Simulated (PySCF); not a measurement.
```xyz
17
charge 0, multiplicity 1
C    -2.3979   -0.6593    0.5462
C    -1.0614   -0.0832    0.1805
C    -0.9381    1.2654   -0.1857
C     0.2962    1.8194   -0.5171
C     1.4480    1.0378   -0.4888
C     1.3178   -0.2974   -0.1289
N     2.5212   -1.1411   -0.0937
O     2.3730   -2.3187    0.1463
O     3.5846   -0.6024   -0.3053
C     0.0929   -0.8676    0.2026
H    -3.1320   -0.5037   -0.2594
H    -2.3313   -1.7379    0.7417
H    -2.8012   -0.1765    1.4502
H    -1.8327    1.8938   -0.2112
H     0.3633    2.8722   -0.7993
H     2.4326    1.4330   -0.7373
H     0.0622   -1.9239    0.4723
```

What structure does this define?

It has 17 atoms: 7 carbon, 7 hydrogen, 1 nitrogen and 2 oxygen (C₇H₇NO₂). Its SMILES string is `Cc1cccc([N+](=O)[O-])c1`. Independent rings (smallest set): 1 of 6 members, 1 of them aromatic. Coordination: 1 C tetrahedral; 6 C trigonal planar; 1 N trigonal planar.

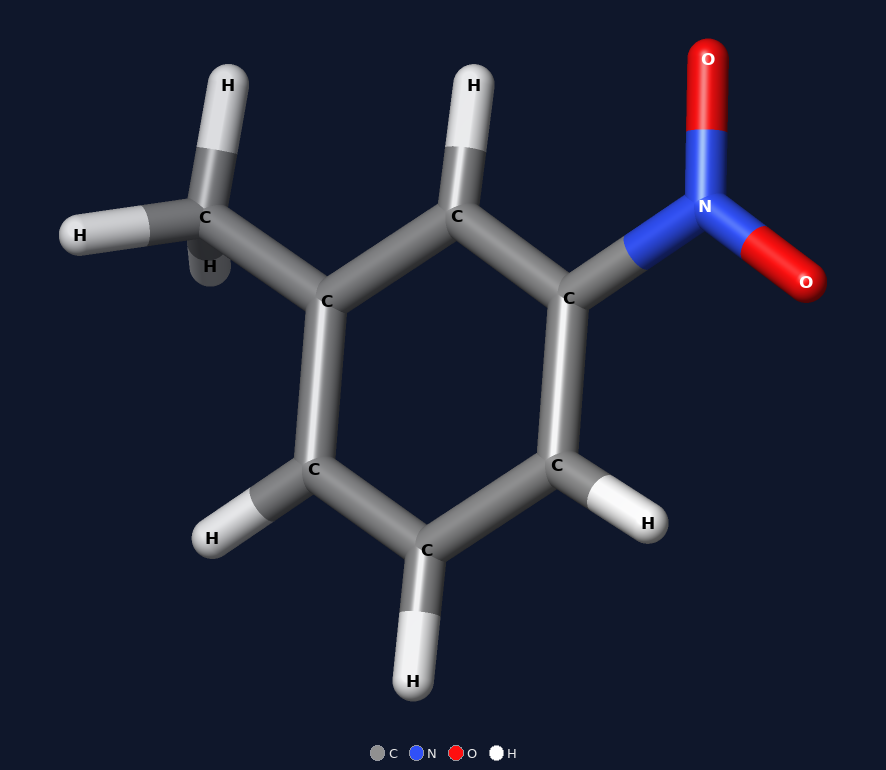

Simulated data, not a measurement (program: PySCF).

Cost: the PBE0/pcSseg-1 NMR shielding run behind this (17 atoms in its input) took 27 s of wall time on one thread of Arm Neoverse V2, with a peak memory of 1.3 GiB. The host was shared with other jobs, which can slow a run.
